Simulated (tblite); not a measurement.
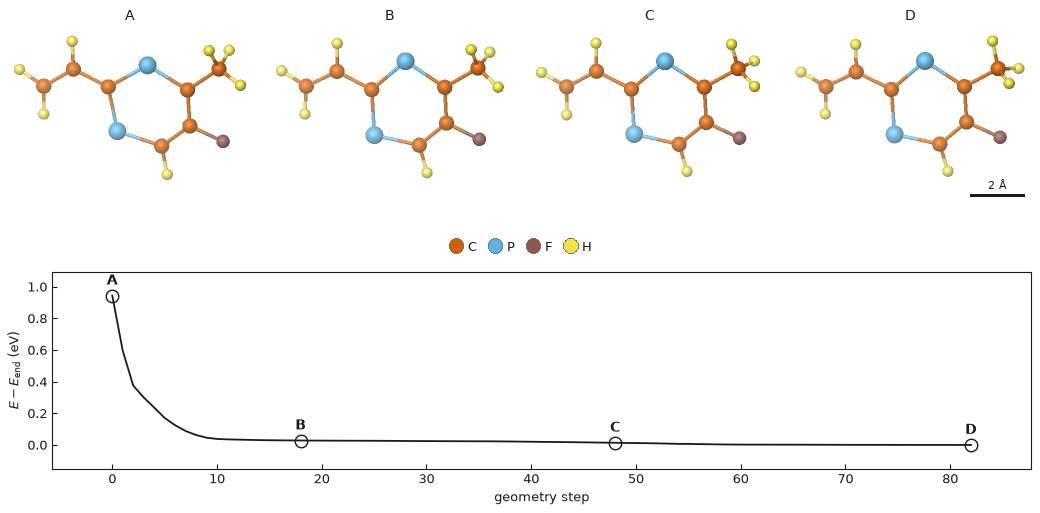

Frames of a relaxation of C₇H₇FP₂, marked on the history of the run. The picture is a ball-and-stick view, seen at a tilt.

Theory: GFN2-xTB geometry optimisation, gas phase in tblite 0.8.0. 

Question: What happens along the run?

Answer: After 82 geometry steps the energy has fallen by 0.944 eV. An H atom moves most after the best rigid fit: 0.76 Å. By element the largest moves are H 0.76 Å, F 0.22 Å, P 0.22 Å, C 0.20 Å. Near-neighbour distances that change, for instance: P–P 2.847 → 3.166 Å, C–H 1.131 → 1.088 Å, C–P 1.721 → 1.752 Å, C–C 1.484 → 1.502 Å. Among the angles between lasting bonds that change: P–C–P 110.1° → 129.3°, C–P–C 117.4° → 103.0°, C–P–C 118.8° → 105.4°. Among other motions, torsion angles change about C–C by about 40°. From step 0 to 18: P and H atoms move most (0.21 Å), energy −0.916 eV. From step 18 to 48: an H atom moves most (0.37 Å), energy −0.014 eV. From step 48 to 82: H atoms move most (0.33 Å), energy −0.014 eV.

| step | E − E(0), eV |
| --- | --- |
| 0 | 0.0000 |
| 1 | -0.3488 |
| 2 | -0.5687 |
| 3 | -0.6437 |
| 4 | -0.7075 |
| 5 | -0.7731 |
| 6 | -0.8192 |
| 7 | -0.8557 |
| 8 | -0.8812 |
| 9 | -0.8981 |
| 10 | -0.9060 |
| 14 | -0.9132 |
| 18 | -0.9158 |
| 21 | -0.9167 |
| 25 | -0.9176 |
| 29 | -0.9192 |
| 33 | -0.9203 |
| 37 | -0.9214 |
| 40 | -0.9236 |
| 44 | -0.9265 |
| 48 | -0.9301 |
| 52 | -0.9340 |
| 55 | -0.9373 |
| 59 | -0.9412 |
| 63 | -0.9420 |
| 67 | -0.9425 |
| 71 | -0.9432 |
| 74 | -0.9434 |
| 78 | -0.9437 |
| 82 | -0.9438 |

The GFN2-xTB geometry optimisation behind this (17 atoms in its input) took 0.72 s (wall time) on one thread of Arm Neoverse V1, with a peak memory of 0.18 GiB. The host was shared with other jobs, which can slow a run.
